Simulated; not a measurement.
## Run report: CH4OZn, geometry relaxation

The run: geometry relaxation of CH4OZn. Method and program: B3LYP/6-31G*, RKS.

The geometry comes from this level: PBE0-D4/def2-TZVP. Figures and captions count atoms from 1; the log counts them from 0 in places.

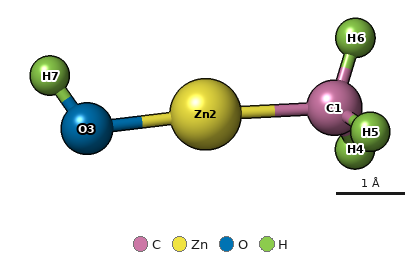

**Figure 1.** The starting structure (ball-and-stick view, seen at a tilt; atoms are numbered from 1 in the order of the input). Sticks mark near contacts. Bond lengths as drawn: C–H 1.09 Å, C–Zn 1.92 Å, H–O 0.96 Å and O–Zn 1.78 Å.

## Input file
```yaml
crystal:
  periodic: [false, false, false]
  atoms:
    - {symbol: C, position_ang: [-0.984000, 0.656300, -0.330100]}
    - {symbol: Zn, position_ang: [0.573500, -0.400800, 0.047300]}
    - {symbol: O, position_ang: [2.028700, -1.399800, 0.276400]}
    - {symbol: H, position_ang: [-1.755800, 0.047700, -0.805700]}
    - {symbol: H, position_ang: [-0.734800, 1.481900, -0.999900]}
    - {symbol: H, position_ang: [-1.397000, 1.075000, 0.590000]}
    - {symbol: H, position_ang: [2.330400, -1.528500, 1.176300]}
basis:
  gaussian: {orbitals: "6-31G*"}
magnetization: {spin_polarized: false}
hamiltonian: {xc: {name: B3LYP}}
relax: {f_tol: 0.002}
output: {orbitals: {seedname: orbitals}}
```

Run on 1 thread of AMD EPYC (Zen 5), 16 GiB of memory available, shared host.

Run as:
```bash
dft run molecule.yaml --threads 1 --pin off --max-ram 3480MiB --events-out events.jsonl --progress --plain --runs-dir runs
```

## What the program printed
```
The last accepted step is kept in runs//last_step.txt (removed where the run ends without a failure and the disk answers)
Functional definition: B3LYP
  name "B3LYP"
  parameter a0 = 0.2
  parameter ax = 0.72
  parameter ac = 0.81
  exchange = (1 - a0 - ax)*slater_x + ax*b88_x + a0*exact_x
  correlation = (1 - ac)*vwn_rpa_c + ac*lyp_c
790 factors; integrals over basis functions are off by at most 3.5e-4 eV
mean field evaluation 1: about -51550.6172 eV, gradient 8.0e1 eV
mean field evaluation 2: about -51504.5094 eV, gradient 1.6e2 eV
mean field evaluation 4: about -51561.8045 eV, gradient 1.1e1 eV
mean field evaluation 8: about -51562.0201 eV, gradient 1.2e-1 eV
mean field -51562.02011564 eV, -1894.8692892571 hartree, gradient 2.1e-5 eV, S^2 0.000000; 0 other end points of the search recorded, 0 dependent functions left out
the calculation of the forces begins
reference -51562.02034872 eV, -1894.8692978228 hartree; 24, 24 occupied and 50, 50 virtual orbitals, 790 factors
relax step   1: F+E_penalty+E_count = -51562.02011564 eV  Δ(F+E_penalty+E_count) = +0.000e0 eV  max|allowed force component| = 5.808e-1 eV/Å  Δτ_max = 0.0000 Å  (25 SCF iters, accepted)
these checks for a lower state are left out or cut short: starts, cluster_reference, orbital_swaps, neighbouring_geometries, increment
790 factors; integrals over basis functions are off by at most 3.6e-4 eV
mean field evaluation 16: about -51562.0210 eV, gradient 7.5e-1 eV
mean field -51562.03014221 eV, -1894.8696577270 hartree, gradient 9.5e-6 eV, S^2 0.000000; 0 other end points of the search recorded, 0 dependent functions left out
the calculation of the forces begins
reference -51562.03037530 eV, -1894.8696662929 hartree; 24, 24 occupied and 50, 50 virtual orbitals, 790 factors
relax step   2: F+E_penalty+E_count = -51562.03014221 eV  Δ(F+E_penalty+E_count) = -1.003e-2 eV  max|allowed force component| = 2.173e-1 eV/Å  Δτ_max = 0.0109 Å  (30 SCF iters, accepted)
these checks for a lower state are left out or cut short: starts, cluster_reference, orbital_swaps, neighbouring_geometries, increment
790 factors; integrals over basis functions are off by at most 3.6e-4 eV
mean field -51562.03269418 eV, -1894.8697515102 hartree, gradient 9.5e-6 eV, S^2 0.000000; 0 other end points of the search recorded, 0 dependent functions left out
the calculation of the forces begins
reference -51562.03292735 eV, -1894.8697600789 hartree; 24, 24 occupied and 50, 50 virtual orbitals, 790 factors
relax step   3: F+E_penalty+E_count = -51562.03269418 eV  Δ(F+E_penalty+E_count) = -2.552e-3 eV  max|allowed force component| = 1.188e-2 eV/Å  Δτ_max = 0.0121 Å  (30 SCF iters, accepted)
these checks for a lower state are left out or cut short: starts, cluster_reference, orbital_swaps, neighbouring_geometries, increment
790 factors; integrals over basis functions are off by at most 3.6e-4 eV
mean field evaluation 32: about -51562.0327 eV, gradient 2.1e-5 eV
mean field -51562.03271452 eV, -1894.8697522576 hartree, gradient 4.0e-5 eV, S^2 0.000000; 0 other end points of the search recorded, 0 dependent functions left out
the calculation of the forces begins
reference -51562.03294763 eV, -1894.8697608241 hartree; 24, 24 occupied and 50, 50 virtual orbitals, 790 factors
relax step   4: F+E_penalty+E_count = -51562.03271452 eV  Δ(F+E_penalty+E_count) = -2.034e-5 eV  max|allowed force component| = 3.147e-3 eV/Å  Δτ_max = 0.0022 Å  (20 SCF iters, accepted)
these checks for a lower state are left out or cut short: starts, cluster_reference, orbital_swaps, neighbouring_geometries, increment
790 factors; integrals over basis functions are off by at most 3.6e-4 eV
mean field -51562.03272068 eV, -1894.8697524841 hartree, gradient 7.0e-5 eV, S^2 0.000000; 0 other end points of the search recorded, 0 dependent functions left out
the calculation of the forces begins
reference -51562.03295373 eV, -1894.8697610485 hartree; 24, 24 occupied and 50, 50 virtual orbitals, 790 factors
relax step   5: F+E_penalty+E_count = -51562.03272068 eV  Δ(F+E_penalty+E_count) = -6.164e-6 eV  max|allowed force component| = 3.715e-3 eV/Å  Δτ_max = 0.0020 Å  (19 SCF iters, accepted)
these checks for a lower state are left out or cut short: starts, cluster_reference, orbital_swaps, neighbouring_geometries, increment
790 factors; integrals over basis functions are off by at most 3.6e-4 eV
mean field -51562.03272234 eV, -1894.8697525450 hartree, gradient 5.8e-5 eV, S^2 0.000000; 0 other end points of the search recorded, 0 dependent functions left out
the calculation of the forces begins
reference -51562.03295535 eV, -1894.8697611081 hartree; 24, 24 occupied and 50, 50 virtual orbitals, 790 factors
relax step   6: F+E_penalty+E_count = -51562.03272234 eV  Δ(F+E_penalty+E_count) = -1.658e-6 eV  max|allowed force component| = 9.044e-4 eV/Å  Δτ_max = 0.0014 Å  (20 SCF iters, accepted)
```

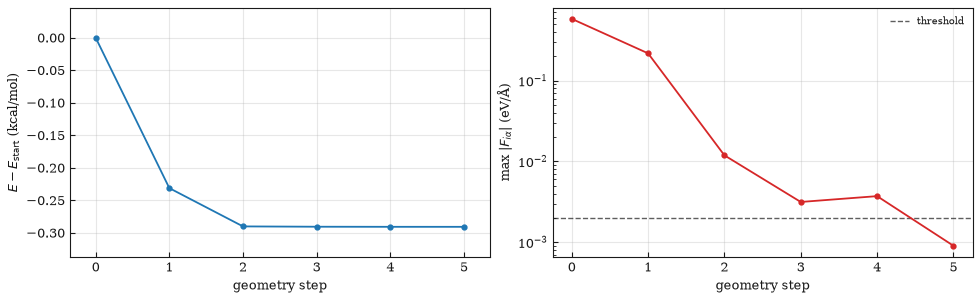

**Figure 2.** Progress of the relaxation, step by step (the first geometry is step 0 here and step 1 in the log).

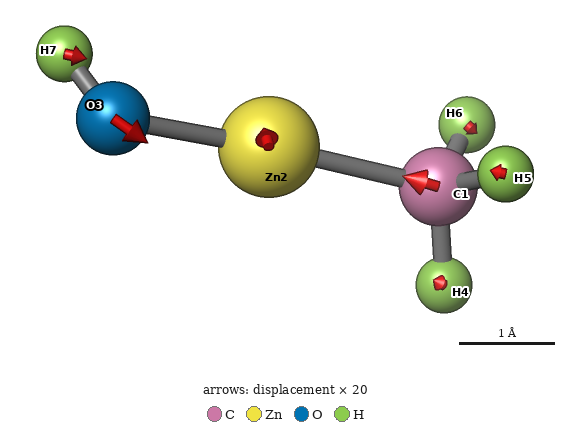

**Figure 3.** The starting structure with the displacements as red arrows, magnified 20 times (ball-and-stick view, seen at a tilt). The two geometries are laid on each other by the best rigid fit. After 5 geometry steps the energy has fallen by 0.29 kcal/mol. Largest force component: 0.58 eV/Å at the start, 0.0009 eV/Å at the end. The largest move after the best rigid fit is that of O3, 0.023 Å. Largest moves by element: O 0.023 Å, C 0.021 Å, Zn 0.016 Å, H 0.013 Å. Among the contacts that change: Zn2–O3 1.780 → 1.760 Å, C1–Zn2 1.920 → 1.901 Å, O3–H7 0.958 → 0.967 Å. (Atoms are counted from 1 in the order of the input.)

```
790 factors; integrals over basis functions are off by at most 3.6e-4 eV
mean field -51562.03272234 eV, -1894.8697525450 hartree, gradient 5.8e-5 eV, S^2 0.000000; 1 other end points of the search recorded, 0 dependent functions left out
the calculation of the forces begins
reference -51562.03295535 eV, -1894.8697611081 hartree; 24, 24 occupied and 50, 50 virtual orbitals, 790 factors
Total energy: -51562.03295535 eV, -1894.8697611081 hartree
Atom 0 at    -0.967541     0.645308    -0.324294 Å, force    -0.000264     0.000201    -0.000061 eV/Å
Atom 1 at     0.572140    -0.399754     0.062741 Å, force     0.000385    -0.000060     0.000904 eV/Å
Atom 2 at     2.011002    -1.392677     0.263422 Å, force     0.000132    -0.000238    -0.000384 eV/Å
Atom 3 at    -1.748302     0.045480    -0.805129 Å, force    -0.000302    -0.000222    -0.000158 eV/Å
Atom 4 at    -0.728282     1.476512    -0.996977 Å, force     0.000136     0.000269    -0.000202 eV/Å
Atom 5 at    -1.401785     1.076853     0.584666 Å, force     0.000325    -0.000284     0.000010 eV/Å
Atom 6 at     2.323767    -1.519922     1.169872 Å, force    -0.000413     0.000334    -0.000109 eV/Å
Dipole moment:    -0.193407     0.163349     0.263929 e Å
```

## Trajectory as extended XYZ (Å, eV, eV/Å), 6 frames, from step=1 to step=6
```
7
Properties=species:S:1:pos:R:3:forces:R:3 step=1 energy=-51562.02012
C    -0.9840    0.6563   -0.3301    0.4422  -0.3041   0.0703
Zn    0.5735   -0.4008    0.0473    0.1866  -0.1236   0.0812
O     2.0287   -1.3998    0.2764   -0.5135   0.3065  -0.5808
H    -1.7558    0.0477   -0.8057   -0.1122  -0.0054  -0.0427
H    -0.7348    1.4819   -0.9999   -0.0388   0.0992  -0.0563
H    -1.3970    1.0750    0.5900   -0.0806   0.0654   0.0556
H     2.3304   -1.5285    1.1763    0.1163  -0.0379   0.4727
7
Properties=species:S:1:pos:R:3:forces:R:3 step=2 energy=-51562.03014
C    -0.9752    0.6503   -0.3283    0.2098  -0.1439   0.0391
Zn    0.5740   -0.4008    0.0536    0.0822  -0.0550   0.0280
O     2.0214   -1.3957    0.2693   -0.2173   0.1366  -0.1686
H    -1.7541    0.0478   -0.8052   -0.0430  -0.0039  -0.0160
H    -0.7341    1.4805   -0.9990   -0.0125   0.0384  -0.0216
H    -1.3969    1.0746    0.5880   -0.0387   0.0304   0.0215
H     2.3259   -1.5249    1.1758    0.0195  -0.0027   0.1176
7
Properties=species:S:1:pos:R:3:forces:R:3 step=3 energy=-51562.03269
C    -0.9668    0.6447   -0.3247   -0.0073   0.0057   0.0050
Zn    0.5729   -0.4002    0.0588   -0.0014   0.0012   0.0022
O     2.0119   -1.3914    0.2633    0.0044  -0.0042  -0.0098
H    -1.7488    0.0454   -0.8041   -0.0023   0.0010  -0.0015
H    -0.7289    1.4767   -0.9968   -0.0019   0.0017  -0.0017
H    -1.3983    1.0750    0.5863    0.0002  -0.0010  -0.0061
H     2.3190   -1.5183    1.1715    0.0082  -0.0045   0.0119
7
Properties=species:S:1:pos:R:3:forces:R:3 step=4 energy=-51562.03272
C    -0.9672    0.6450   -0.3246   -0.0002   0.0002  -0.0003
Zn    0.5730   -0.4003    0.0600   -0.0019   0.0015   0.0008
O     2.0124   -1.3921    0.2634   -0.0007   0.0006   0.0030
H    -1.7491    0.0458   -0.8045    0.0005  -0.0009  -0.0002
H    -0.7293    1.4769   -0.9970    0.0010  -0.0003  -0.0002
H    -1.3997    1.0758    0.5856    0.0001  -0.0001   0.0001
H     2.3209   -1.5193    1.1714    0.0012  -0.0011  -0.0031
7
Properties=species:S:1:pos:R:3:forces:R:3 step=5 energy=-51562.03272
C    -0.9675    0.6452   -0.3246    0.0027  -0.0017   0.0013
Zn    0.5726   -0.3999    0.0616   -0.0037   0.0026  -0.0003
O     2.0116   -1.3922    0.2635    0.0014  -0.0010   0.0005
H    -1.7487    0.0456   -0.8048    0.0001  -0.0001  -0.0002
H    -0.7288    1.4767   -0.9971    0.0001   0.0000  -0.0002
H    -1.4007    1.0763    0.5851   -0.0007   0.0004  -0.0005
H     2.3225   -1.5199    1.1705    0.0002  -0.0001  -0.0008
7
Properties=species:S:1:pos:R:3:forces:R:3 step=6 energy=-51562.03272
C    -0.9675    0.6453   -0.3243   -0.0003   0.0002  -0.0001
Zn    0.5721   -0.3998    0.0627    0.0004  -0.0001   0.0009
O     2.0110   -1.3927    0.2634    0.0001  -0.0002  -0.0004
H    -1.7483    0.0455   -0.8051   -0.0003  -0.0002  -0.0002
H    -0.7283    1.4765   -0.9970    0.0001   0.0003  -0.0002
H    -1.4018    1.0769    0.5847    0.0003  -0.0003   0.0000
H     2.3238   -1.5199    1.1699   -0.0004   0.0003  -0.0001
```

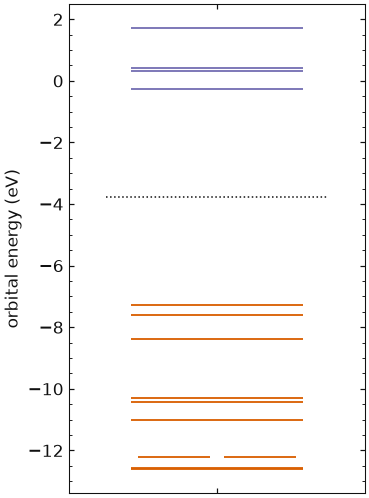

**Figure 4.** Orbital energies near the frontier; the dotted line parts filled from empty levels, and levels within 0.02 eV of each other stand side by side. Highest filled −7.28 eV, lowest empty −0.25 eV, 7.03 eV apart.

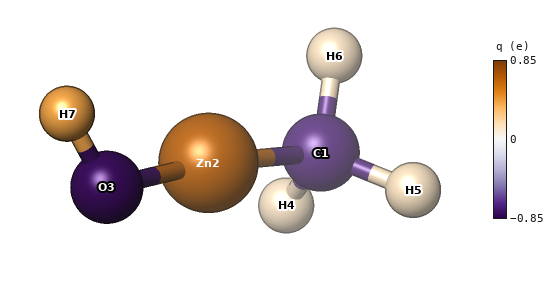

**Figure 5.** Mulliken charges, as the colour of each atom (ball-and-stick view, seen at a tilt; atoms are numbered from 1 in the order of the input; Mulliken charges depend strongly on the basis). By element: C −0.75, Zn +0.65, O −0.81 and H +0.17 to +0.39 e.

## Results in brief

- outcome: converged
- total energy: −1894.869761 hartree
- basis functions: 74
- largest force: 0.001 eV/Å
- SCF solution under orbital rotations: stable
- HOMO: −7.28 eV
- LUMO: −0.25 eV
- dipole moment: 1.76 D
- wall time: 9.6 s
- peak memory: 0.16 GiB
